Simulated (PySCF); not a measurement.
## C$_{3}$H$_{6}$S: excited-state calculation

The run: excited-state calculation of C$_{3}$H$_{6}$S, SMILES C=CSC. Method and program: TDDFT CAM-B3LYP/def2-SVPD, vertical, IEF-PCM cyclohexane (non-equilibrium linear response), core orbitals frozen in the response (PySCF 2.14.0).

The geometry comes from this level: PBE0-D3(BJ)/def2-SVP. It belongs to a series of runs on one base structure; here: solvent cyclohexane.

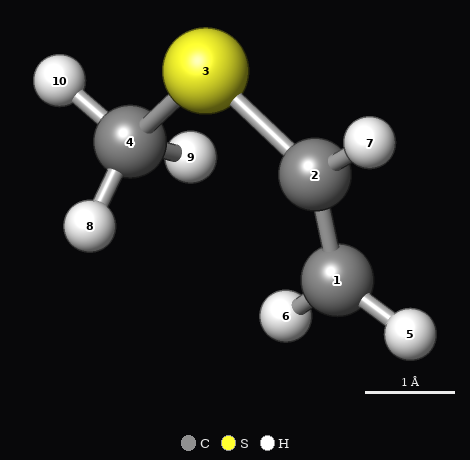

Fig. 1: The structure (ball-and-stick view, seen at a tilt; atoms are numbered from 1 in the order of the input). Bond lengths as drawn: C–C 1.34 Å, C–H 1.09 to 1.10 Å and C–S 1.74 to 1.80 Å.

**Input file**
```
{"job": {"kind": "uv", "xc": "CAM-B3LYP", "basis": "def2-SVPD", "solvent": "cyclohexane", "nstates": 6, "ntriplets": 0}, "charge": 0, "multiplicity": 1}
C      1.493676    -0.336054    -0.215079
C      1.017757     0.640496     0.566458
S     -0.634898     1.102866     0.871526
C     -1.551447    -0.064913    -0.142811
H      2.572162    -0.489198    -0.292542
H      0.851939    -1.004252    -0.793110
H      1.706978     1.282651     1.126229
H     -1.372151    -1.100978     0.181539
H     -1.290318     0.041970    -1.206377
H     -2.615078     0.173354    -0.009436
```

The first line tells a small driver script what to run in PySCF; the rest is the geometry in Å.

Hardware: 1 CPU thread, shared host.

Run as:
```bash
OMP_NUM_THREADS=1 python <driver script> task.json out
```

**Output**
```
coarse grid: 8608 points
cycle   1  E = -515.7510158906  dE =  2.970e-01  |g| = 2.181e-01  |ddm| = 4.104e+00
cycle   2  E = -515.7601434505  dE = -9.128e-03  |g| = 1.657e-01  |ddm| = 6.712e-01
cycle   3  E = -515.7665176907  dE = -6.374e-03  |g| = 4.398e-02  |ddm| = 2.180e-01
cycle   4  E = -515.7670231775  dE = -5.055e-04  |g| = 1.465e-02  |ddm| = 7.592e-02
cycle   5  E = -515.7670834314  dE = -6.025e-05  |g| = 3.487e-03  |ddm| = 3.133e-02
cycle   6  E = -515.7670872723  dE = -3.841e-06  |g| = 1.031e-03  |ddm| = 7.247e-03
final grid: 77608 points
cycle   7  E = -515.8283106822  dE = -1.808e-05  |g| = 2.725e-03  |ddm| = 4.788e-02
cycle   8  E = -515.8283109895  dE = -3.073e-07  |g| = 2.595e-03  |ddm| = 9.088e-03
cycle   9  E = -515.8283127596  dE = -1.770e-06  |g| = 1.609e-04  |ddm| = 3.747e-03
cycle  10  E = -515.8283127672  dE = -7.569e-09  |g| = 9.966e-05  |ddm| = 5.407e-04
cycle  11  E = -515.8283127697  dE = -2.460e-09  |g| = 2.962e-05  |ddm| = 1.738e-04
cycle  12  E = -515.8283127700  dE = -2.968e-10  |g| = 7.694e-06  |ddm| = 6.479e-05
```

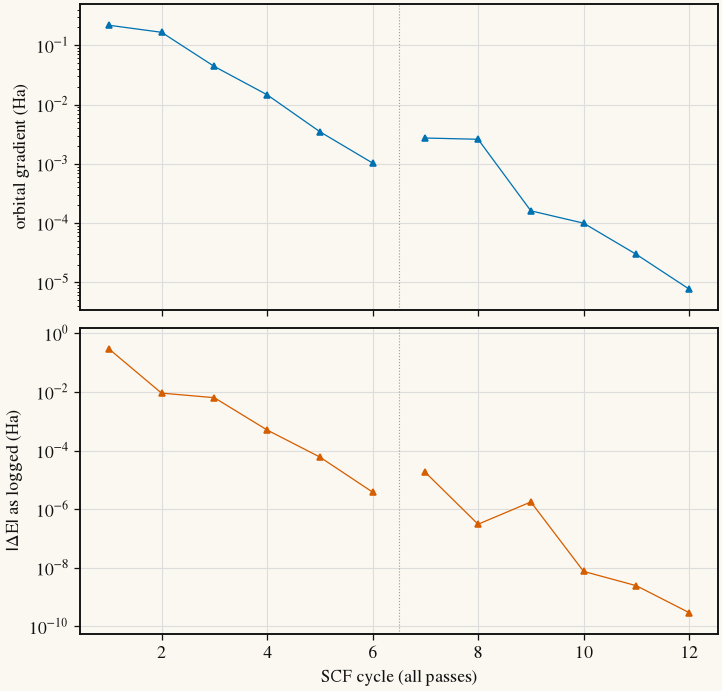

Fig. 2: Convergence of the self-consistent field: orbital gradient and size of the energy change against the SCF cycle. The dotted line marks the change from a coarse to the final integration grid. The first 6 cycles use a coarse grid, the final grid takes over at cycle 7, and the field converges after 12 cycles in all.

```
converged SCF energy = -515.8283127700

Static polarisability (au): isotropic 68.092, principal 49.619 68.439 86.219

Singlet excitations
state   eV       nm        f      main configurations
  1   5.5221    224.5   0.00075   H->L 0.67, H->L+1 0.12
  2   5.7609    215.2   0.37168   H->L+1 0.83, H->L 0.14
  3   6.0083    206.4   0.00710   H->L+2 0.85
  4   6.4937    190.9   0.02176   H->L+3 0.81
  5   7.0001    177.1   0.02205   H->L+5 0.48, H->L+6 0.23, H->L+7 0.08
  6   7.1353    173.8   0.02012   H->L+4 0.98
```

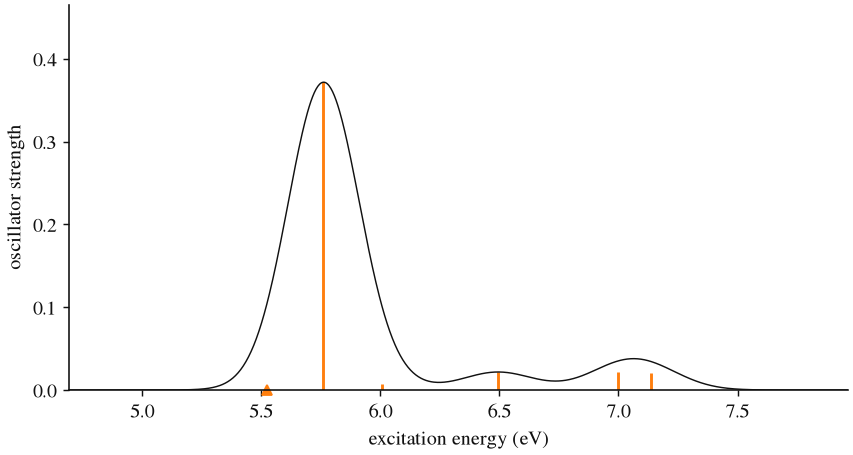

Fig. 3: Computed excitations as sticks (degenerate states added up, dark ones marked on the axis), with a Gaussian envelope of 0.35 eV full width at half maximum, scaled to the tallest. Of the 6 states the lowest lies at 5.52 eV (f = 0.001); the strongest line is at 5.76 eV, or 215 nm (f = 0.372).

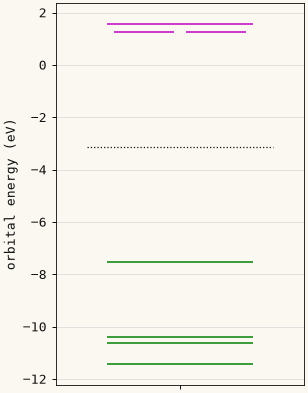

Fig. 4: Orbital energies near the frontier; the dotted line parts filled from empty levels, and levels within 0.02 eV of each other stand side by side. Highest filled −7.51 eV, lowest empty 1.24 eV, 8.75 eV apart.

**Results in brief**

| quantity | value |
| --- | --- |
| outcome | converged |
| total energy | −515.828313 hartree |
| HOMO | −7.51 eV |
| LUMO | 1.24 eV |
| dipole moment | 1.36 D |
| mean polarisability | 68.09 a.u. |
| lowest excitation | 5.52 eV |
| wall time | 24 s |
| peak memory | 0.63 GiB |
